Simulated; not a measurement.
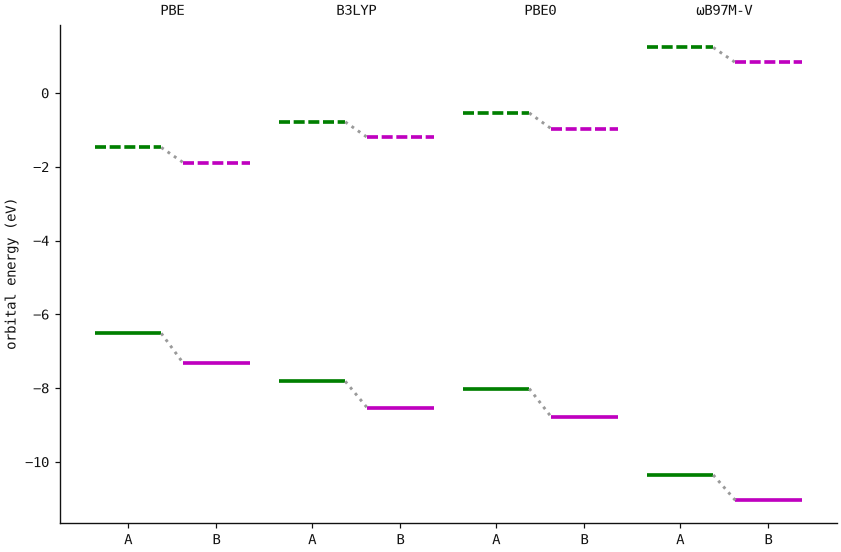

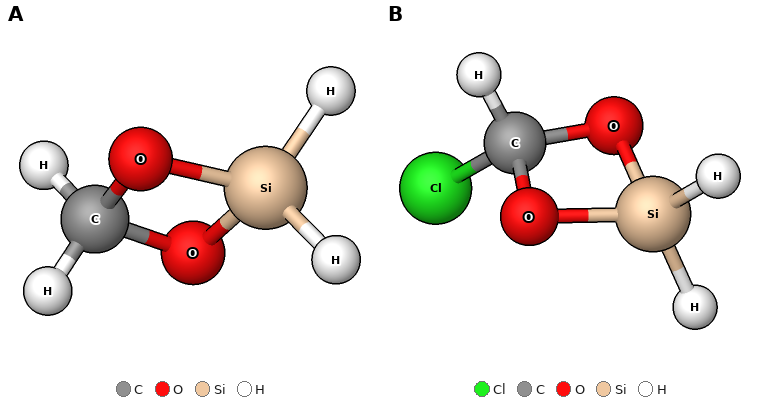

One change: A, CH₄O₂Si (SMILES C1O[SiH2]O1), becomes B, CH₃ClO₂Si (SMILES ClC1O[SiH2]O1). H on C is replaced by Cl. HOMO (solid) and LUMO (dashed) computed in def2-TZVPP at PBE0-D4/def2-TZVP geometries, both minima by their frequencies, gas phase. Empty levels above zero depend strongly on the basis.

Question: What does the change do to HOMO and LUMO?

Answer: PBE: the HOMO falls by 0.81 eV, the LUMO falls by 0.41 eV, and the separation goes from 5.04 to 5.44 eV. B3LYP: the HOMO falls by 0.72 eV, the LUMO falls by 0.42 eV, and the separation goes from 7.03 to 7.34 eV. PBE0: the HOMO falls by 0.77 eV, the LUMO falls by 0.43 eV, and the separation goes from 7.47 to 7.82 eV. ωB97M-V: the HOMO falls by 0.69 eV, the LUMO falls by 0.41 eV, and the separation goes from 11.59 to 11.87 eV.

Question: Do the functionals agree on the effect?

Answer: They agree on the direction for both levels; the HOMO shift lies between −0.81 and −0.69 eV and the LUMO shift between −0.43 and −0.41 eV, while the separations themselves differ by up to 6.6 eV between functionals.
